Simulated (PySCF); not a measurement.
# Run report: C5H3BF3NS, NMR shielding calculation

The run: NMR shielding calculation of C5H3BF3NS. Method and program: GIAO KT3/pcSseg-1 NMR shielding, non-relativistic, IEF-PCM methanol (PySCF 2.14.0).

The geometry comes from this level: GFN2-xTB. Figures and captions count atoms from 1; the log counts them from 0 in places.

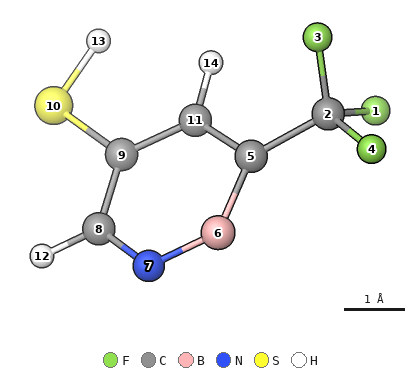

The structure (ball-and-stick view, seen at a tilt; atoms are numbered from 1 in the order of the input).

Input
```
{"job": {"xc": "KT3", "basis": "pcSseg-1", "solvent": "methanol", "kind": "nmr", "pop": false}, "charge": 0, "multiplicity": 1}
F      2.567919     1.210061    -0.853935
C      2.206154     0.631374     0.310032
F      2.068436     1.641707     1.190324
F      3.261037    -0.088640     0.717143
C      0.969076    -0.191289     0.177563
B      0.705325    -1.625400     0.233711
N     -0.436921    -2.267562     0.090509
C     -1.543758    -1.592736    -0.139809
C     -1.465497    -0.199937    -0.224842
S     -2.961996     0.689611    -0.531872
C     -0.244959     0.462703    -0.071286
H     -2.481879    -2.119095    -0.257376
H     -2.421092     1.906103    -0.518576
H     -0.222525     1.542628    -0.143753
```

The first line tells a small driver script what to run in PySCF; the rest is the geometry in Å.

Run as:
```bash
OMP_NUM_THREADS=1 python <driver script> task.json out
```

Output
```
coarse grid: 14320 points
cycle   1  E = -979.9741896531  dE =  1.942e+00  |g| = 1.176e+00  |ddm| = 3.923e+00
cycle   2  E = -979.2782815837  dE =  6.959e-01  |g| = 2.248e+00  |ddm| = 2.343e+00
cycle   3  E = -980.1447815107  dE = -8.665e-01  |g| = 4.876e-01  |ddm| = 1.859e+00
cycle   4  E = -980.2049173207  dE = -6.014e-02  |g| = 1.283e-01  |ddm| = 5.452e-01
cycle   5  E = -980.2083705546  dE = -3.453e-03  |g| = 6.066e-02  |ddm| = 1.723e-01
cycle   6  E = -980.2093231306  dE = -9.526e-04  |g| = 2.012e-02  |ddm| = 7.419e-02
cycle   7  E = -980.2094204626  dE = -9.733e-05  |g| = 4.087e-03  |ddm| = 2.037e-02
cycle   8  E = -980.2094242783  dE = -3.816e-06  |g| = 1.309e-03  |ddm| = 5.080e-03
final grid: 140920 points
cycle   9  E = -980.3410946221  dE = -3.044e-04  |g| = 3.787e-02  |ddm| = 9.862e-02
cycle  10  E = -980.3407203760  dE =  3.742e-04  |g| = 6.176e-02  |ddm| = 6.428e-02
cycle  11  E = -980.3412870191  dE = -5.666e-04  |g| = 4.659e-03  |ddm| = 4.219e-02
cycle  12  E = -980.3412910220  dE = -4.003e-06  |g| = 2.354e-03  |ddm| = 5.545e-03
cycle  13  E = -980.3412920989  dE = -1.077e-06  |g| = 8.995e-04  |ddm| = 2.523e-03
cycle  14  E = -980.3412923046  dE = -2.057e-07  |g| = 2.302e-04  |ddm| = 1.018e-03
cycle  15  E = -980.3412923187  dE = -1.418e-08  |g| = 5.172e-05  |ddm| = 2.446e-04
cycle  16  E = -980.3412923192  dE = -4.825e-10  |g| = 2.888e-05  |ddm| = 7.131e-05
```

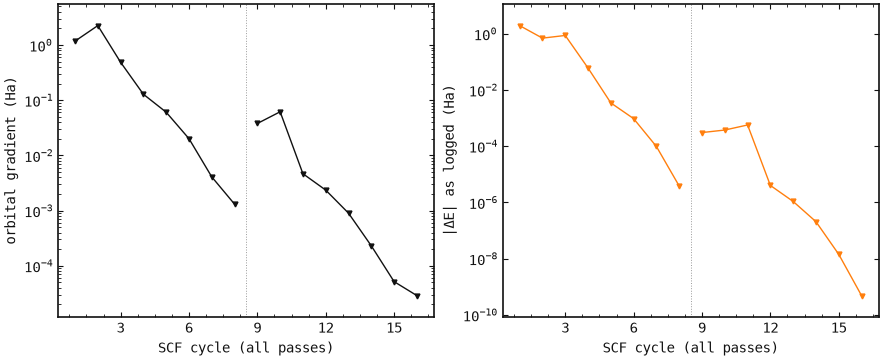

Convergence of the self-consistent field: orbital gradient and size of the energy change against the SCF cycle. The dotted line marks the change from a coarse to the final integration grid. The first 8 cycles use a coarse grid, the final grid takes over at cycle 9, and the field converges after 16 cycles in all.

```
converged SCF energy = -980.3412923192

GIAO shielding tensors (ppm)
atom      isotropic    diamagn.    paramagn.     s11        s22        s33       span
  0 F      222.560     476.639    -254.079    145.888    201.874    319.919    174.031
  1 C       54.409     243.940    -189.531     50.359     55.486     57.381      7.022
  2 F      231.628     477.530    -245.902    159.562    207.458    327.864    168.302
  3 F      238.485     470.671    -232.187    166.976    202.199    346.279    179.303
  4 C       82.272     262.554    -180.282     47.341     87.272    112.202     64.860
  5 B       37.912     211.842    -173.930    -20.479     27.251    106.964    127.442
  6 N      -21.706     335.910    -357.616   -188.775     45.417     78.242    267.018
  7 C       42.390     248.284    -205.894    -11.253     46.047     92.376    103.628
  8 C       60.899     265.122    -204.223    -18.364     63.773    137.287    155.651
  9 S      537.652    1057.623    -519.971    329.096    482.055    801.806    472.710
 10 C       45.290     255.893    -210.603    -31.783     32.962    134.690    166.473
 11 H       24.525      29.934      -5.409     19.360     25.830     28.384      9.024
 12 H       27.272      29.441      -2.169     20.010     26.788     35.018     15.008
 13 H       23.856      34.941     -11.085     19.348     21.452     30.767     11.420
```

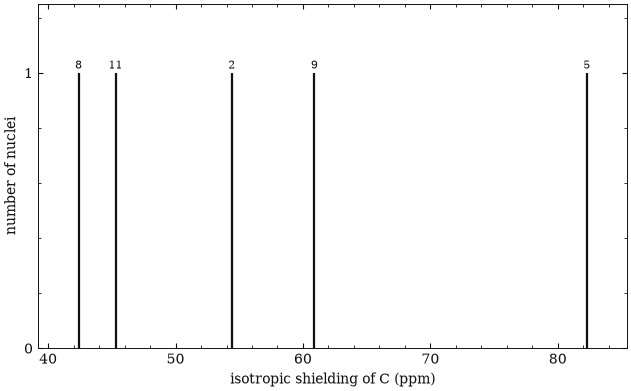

Isotropic shieldings of the carbon nuclei in this fixed geometry, labelled by atom number; shielding grows to the right, so chemical shift grows to the left. The least shielded is C8 (42.4 ppm), the most shielded C5 (82.3 ppm).

Summary

- outcome: converged
- total energy: −980.341292 hartree
- HOMO: −5.43 eV
- LUMO: −3.42 eV
- dipole moment: 1.26 D
- isotropic shielding, F: 222.6 to 238.5 ppm
- isotropic shielding, C: 42.4 to 82.3 ppm
- isotropic shielding, B: 37.9 ppm
- isotropic shielding, N: −21.7 ppm
- isotropic shielding, S: 537.7 ppm
- hardware: 1 CPU thread, shared host
- wall time: 25 s
- peak memory: 1 GiB

Hardware: one thread of Intel Xeon Platinum 8581C. The machine was shared with other jobs.
